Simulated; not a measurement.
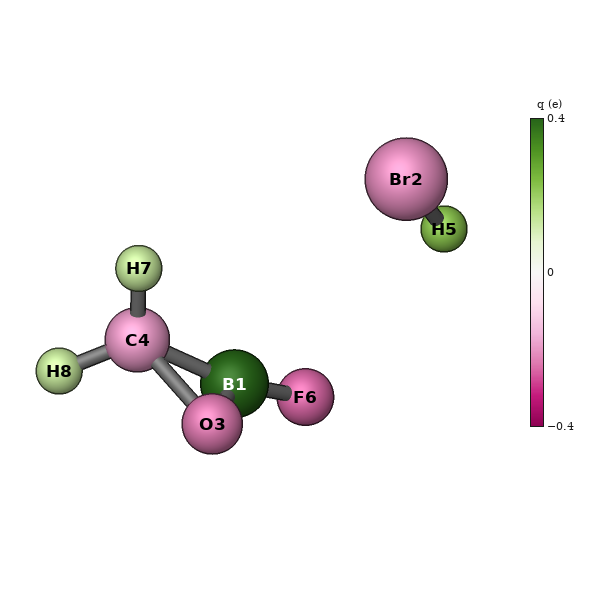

Atoms are coloured by their Mulliken charges. The geometry was computed by an optimisation with PBE0-D4/def2-TZVP. Level of theory: RKS PBE0-D4/def2-TZVP.

Q: Which atom carries the highest charge (most positive or least negative)?

A: B1 (0.40 e).

Q: And the lowest?

A: F6 (−0.25 e).

Give the Mulliken charges atom by atom.

```json
{"atom": "B1", "value (e)": "0.40"}
{"atom": "Br2", "value (e)": "−0.21"}
{"atom": "O3", "value (e)": "−0.23"}
{"atom": "C4", "value (e)": "−0.20"}
{"atom": "H5", "value (e)": "0.22"}
{"atom": "F6", "value (e)": "−0.25"}
{"atom": "H7", "value (e)": "0.14"}
{"atom": "H8", "value (e)": "0.14"}
```

Mulliken values depend strongly on the basis set and can even reverse the polarity of a bond.

Run time: the PBE0-D4/def2-TZVP run behind this (8 atoms in its input) needed 2.9 min on 4 threads of Intel Xeon at 2.7 GHz. The host was shared, so the time is rough. The program was a development build.
